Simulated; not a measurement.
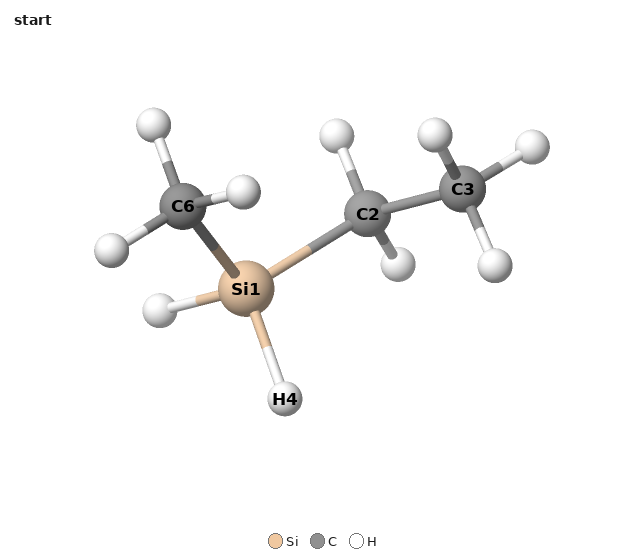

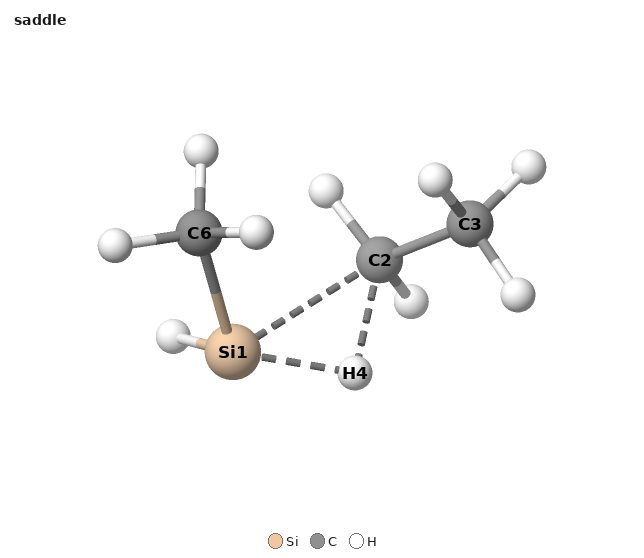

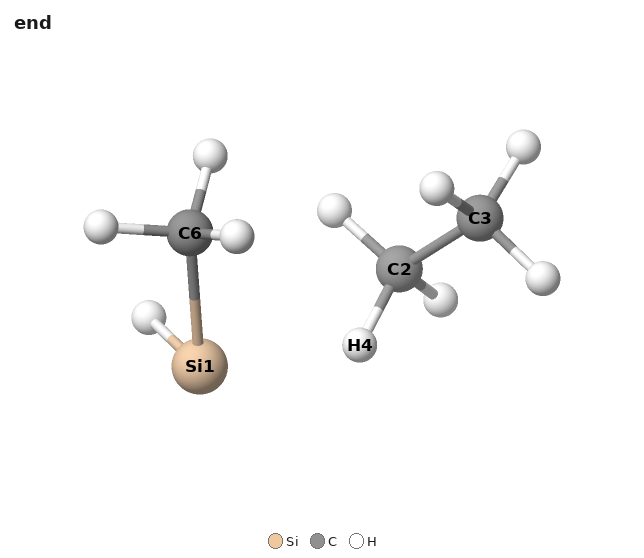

A saddle point and the two end points reached downhill from it. Broken sticks mark bonds that form or break. The species is neutral and a spin singlet. Geometries: PBE0-D4/def2-TZVP; all other levels are single points on them, and energies count from the start as drawn. Program: an electronic-structure code. In CBS estimates cores are frozen, and CCSD(T) − MP2 is taken in the smaller basis.

### Which bonds form and which break from start to end?

Formed: C2–H4; broken: Si1–C2, Si1–H4. At the saddle point C2···H4 is 1.53 Å, Si1···C2 is 2.27 Å, Si1···H4 is 1.51 Å.

Give the electronic barrier and the reaction energy from start to end in kcal/mol (no zero-point energy) with CCSD(T)/CBS (MP2 limit from def2-TZVPP and def2-QZVPP plus CCSD(T) − MP2); RHF/STO-3G; direct RPA on PBE orbitals (frozen core)/def2-TZVPP; r2SCAN-D4/def2-TZVPP.

```
                                                                    level  barrier  reaction energy
CCSD(T)/CBS (MP2 limit from def2-TZVPP and def2-QZVPP plus CCSD(T) − MP2)     72.8            +51.6
                                                               RHF/STO-3G    129.5            +72.8
                      direct RPA on PBE orbitals (frozen core)/def2-TZVPP     71.1            +48.6
                                                     r2SCAN-D4/def2-TZVPP     68.9            +52.8
```

Cost: 9 of the runs behind this (inputs of 14 atoms) took 0.1 to 5.5 s of wall time each (median 3.5 s), on 4 threads of Arm Neoverse V2. Launch command: `dft run in.yaml --threads 4 --pin off --events-out ev --progress --plain --max-ram 9574MiB`. The hosts were shared, so the times are rough. The program was a development build.
